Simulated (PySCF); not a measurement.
**What a change does: NMR shielding calculation on C$_{2}$H$_{9}$Al$_{2}$ClO$_{2}$**

System: C$_{2}$H$_{9}$Al$_{2}$ClO$_{2}$, SMILES C[O+]1[AlH2-][O+](C)[AlH-]1[Cl].
Method of run 1: GIAO PBE0/pcSseg-1 NMR shielding, non-relativistic, IEF-PCM chloroform (PySCF 2.14.0).

The geometry comes from this level: PBE0-D3(BJ)/def2-SVP. Text and figures count atoms from 1; the logs count them from 0 in places.

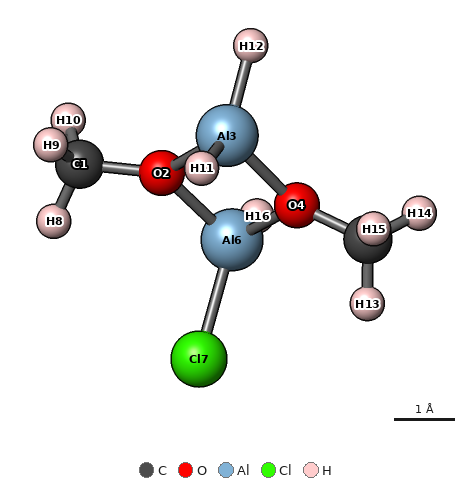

The structure (ball-and-stick view, seen at a tilt; atoms are numbered from 1 in the order of the input). Sticks mark near contacts.

**Input file, run 1**
```
{"job": {"kind": "nmr", "xc": "PBE0", "basis": "pcSseg-1", "solvent": "chloroform", "pop": true}, "charge": 0, "multiplicity": 1}
C      2.454774     0.007949    -0.890093
O      1.193315     0.003469    -0.252135
Al     0.120335     1.414078     0.349481
O     -1.086461    -0.007601     0.513829
C     -2.495657     0.016955     0.634830
Al    -0.000145    -1.384570    -0.051724
Cl    -0.643422    -2.053775    -1.960171
H      2.450022    -0.699448    -1.733425
H      2.673330     1.010847    -1.286475
H      3.247707    -0.276141    -0.181127
H     -0.305742     2.392581    -0.828683
H      0.611162     1.954354     1.760075
H     -2.946694    -0.679179    -0.088928
H     -2.799103    -0.268590     1.653746
H     -2.874768     1.027358     0.419451
H      0.378837    -2.469792     1.025077
```

The first line tells a small driver script what to run in PySCF; the rest is the geometry in Å.

Launched with:
```bash
OMP_NUM_THREADS=1 python <driver script> task.json out
```

Hardware: 1 CPU thread, shared host.

**Output (run 1)**
```
coarse grid: 14800 points
cycle   1  E = -1176.4845990852  dE =  4.487e-01  |g| = 8.057e-01  |ddm| = 3.456e+00
cycle   2  E = -1176.3545749747  dE =  1.300e-01  |g| = 1.182e+00  |ddm| = 1.316e+00
cycle   3  E = -1176.5992121223  dE = -2.446e-01  |g| = 9.402e-02  |ddm| = 8.613e-01
cycle   4  E = -1176.6008958603  dE = -1.684e-03  |g| = 3.304e-02  |ddm| = 1.174e-01
cycle   5  E = -1176.6011117304  dE = -2.159e-04  |g| = 3.777e-03  |ddm| = 3.623e-02
cycle   6  E = -1176.6011140301  dE = -2.300e-06  |g| = 8.287e-04  |ddm| = 4.176e-03
final grid: 128712 points
cycle   7  E = -1176.6582747324  dE = -2.016e-05  |g| = 1.194e-02  |ddm| = 1.775e-02
cycle   8  E = -1176.6582517225  dE =  2.301e-05  |g| = 1.658e-02  |ddm| = 1.462e-02
cycle   9  E = -1176.6582994161  dE = -4.769e-05  |g| = 1.448e-03  |ddm| = 9.526e-03
cycle  10  E = -1176.6582998373  dE = -4.213e-07  |g| = 2.152e-04  |ddm| = 1.226e-03
cycle  11  E = -1176.6582998470  dE = -9.644e-09  |g| = 3.148e-05  |ddm| = 1.795e-04
cycle  12  E = -1176.6582998472  dE = -1.819e-10  |g| = 6.605e-06  |ddm| = 3.614e-05
converged SCF energy = -1176.6582998472

GIAO shielding tensors (ppm)
atom      isotropic    diamagn.    paramagn.     s11        s22        s33       span
  0 C      132.946     238.848    -105.902    101.728    111.088    186.021     84.293
  1 O      317.112     405.072     -87.960    289.506    301.786    360.044     70.538
  2 Al     435.179     795.980    -360.802    374.700    409.026    521.810    147.110
  3 O      318.047     404.713     -86.665    285.918    307.273    360.951     75.033
  4 C      132.648     239.133    -106.484    101.463    110.805    185.677     84.214
  5 Al     458.979     796.153    -337.174    426.175    431.857    518.905     92.731
  6 Cl     979.660    1150.918    -171.258    919.431    923.787   1095.762    176.331
  7 H       27.364      27.500      -0.135     22.062     26.454     33.577     11.515
  8 H       27.485      27.449       0.036     23.156     24.994     34.306     11.150
  9 H       27.470      26.868       0.602     23.009     24.688     34.712     11.703
 10 H       27.362      31.180      -3.818     24.549     25.285     32.251      7.702
 11 H       27.399      30.701      -3.302     24.585     24.690     32.924      8.339
 12 H       27.351      27.708      -0.357     21.944     26.705     33.403     11.459
 13 H       27.479      26.877       0.602     23.015     24.690     34.730     11.715
 14 H       27.486      27.624      -0.138     23.159     25.052     34.248     11.089
 15 H       27.450      29.953      -2.503     23.950     24.756     33.645      9.695
```

The input of run 2 differs as follows (lines with − go, lines with + come):
```diff
-"solvent": "chloroform"
-"pop": true
+"solvent": "tetrahydrofuran"
+"pop": false
```

How does run 2 compare with run 1?

The total energy of run 2 is 0.8 kcal/mol lower: the change of the electrostatic solvation energy at this fixed geometry, without cavity or dispersion terms. Of all shieldings, the largest change is that of Cl7, by +1.7 ppm. The number of SCF iterations is the same.

**Output (run 2)**
```
coarse grid: 14800 points
cycle   1  E = -1176.4862550773  dE =  4.471e-01  |g| = 8.047e-01  |ddm| = 3.456e+00
cycle   2  E = -1176.3571531087  dE =  1.291e-01  |g| = 1.179e+00  |ddm| = 1.315e+00
cycle   3  E = -1176.6005657024  dE = -2.434e-01  |g| = 9.342e-02  |ddm| = 8.566e-01
cycle   4  E = -1176.6022257410  dE = -1.660e-03  |g| = 3.268e-02  |ddm| = 1.159e-01
cycle   5  E = -1176.6024352627  dE = -2.095e-04  |g| = 3.730e-03  |ddm| = 3.576e-02
cycle   6  E = -1176.6024374987  dE = -2.236e-06  |g| = 8.425e-04  |ddm| = 4.337e-03
final grid: 128712 points
cycle   7  E = -1176.6595975280  dE = -2.015e-05  |g| = 1.197e-02  |ddm| = 1.776e-02
cycle   8  E = -1176.6595745238  dE =  2.300e-05  |g| = 1.660e-02  |ddm| = 1.465e-02
cycle   9  E = -1176.6596223432  dE = -4.782e-05  |g| = 1.448e-03  |ddm| = 9.519e-03
cycle  10  E = -1176.6596227627  dE = -4.196e-07  |g| = 2.139e-04  |ddm| = 1.209e-03
cycle  11  E = -1176.6596227723  dE = -9.533e-09  |g| = 3.121e-05  |ddm| = 1.798e-04
cycle  12  E = -1176.6596227725  dE = -1.769e-10  |g| = 6.582e-06  |ddm| = 3.587e-05
converged SCF energy = -1176.6596227725

GIAO shielding tensors (ppm)
atom      isotropic    diamagn.    paramagn.     s11        s22        s33       span
  0 C      132.881     238.849    -105.968    101.624    110.911    186.109     84.485
  1 O      316.871     405.041     -88.170    289.449    301.474    359.690     70.242
  2 Al     436.339     795.924    -359.585    377.072    409.832    522.113    145.042
  3 O      317.830     404.681     -86.851    285.846    307.011    360.633     74.788
  4 C      132.584     239.133    -106.549    101.365    110.637    185.750     84.385
  5 Al     459.622     796.110    -336.488    426.764    432.937    519.165     92.402
  6 Cl     981.326    1150.951    -169.626    921.336    926.196   1096.445    175.109
  7 H       27.358      27.483      -0.125     22.056     26.443     33.574     11.518
  8 H       27.460      27.414       0.046     23.134     24.969     34.278     11.144
  9 H       27.452      26.840       0.611     22.994     24.666     34.695     11.701
 10 H       27.406      31.233      -3.827     24.591     25.336     32.291      7.700
 11 H       27.441      30.753      -3.312     24.630     24.731     32.962      8.332
 12 H       27.347      27.694      -0.347     21.941     26.697     33.404     11.463
 13 H       27.459      26.848       0.611     22.999     24.667     34.712     11.713
 14 H       27.463      27.591      -0.128     23.138     25.029     34.222     11.084
 15 H       27.482      29.998      -2.515     23.982     24.795     33.669      9.687
```

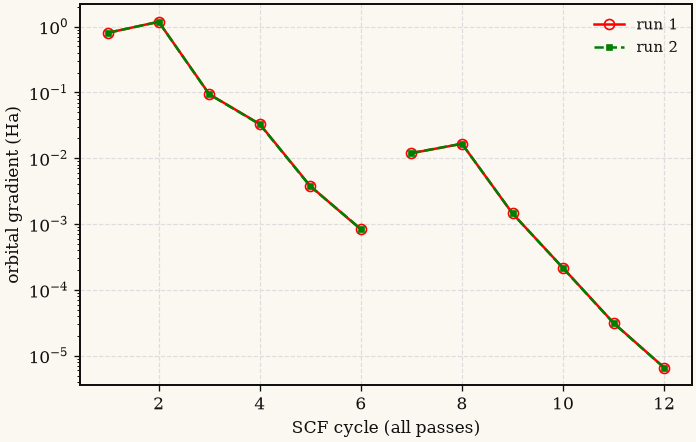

Convergence of the two runs: orbital gradient against the SCF cycle. A break in a curve parts two SCF passes (coarse and final grid). Run 1 takes 12 cycles in all, and run 2 takes 12.

**The two runs side by side**

```tsv
quantity	run 1	run 2
outcome	converged	converged
total energy (hartree)	−1176.658300	−1176.659623
HOMO (eV)	−7.96	−7.97
LUMO (eV)	−0.06	−0.02
dipole moment (D)	1.58	1.61
shielding of C1 (ppm)	132.9	132.9
shielding of O2 (ppm)	317.1	316.9
shielding of Al3 (ppm)	435.2	436.3
shielding of O4 (ppm)	318.0	317.8
shielding of C5 (ppm)	132.6	132.6
shielding of Al6 (ppm)	459.0	459.6
shielding of Cl7 (ppm)	979.7	981.3
SCF iterations	12	12
basis functions	185	185
wall time (shared host)	50 s	45 s
```

Hardware used for the timed runs behind this: one thread of Arm Neoverse N1. The machines were shared with other jobs.
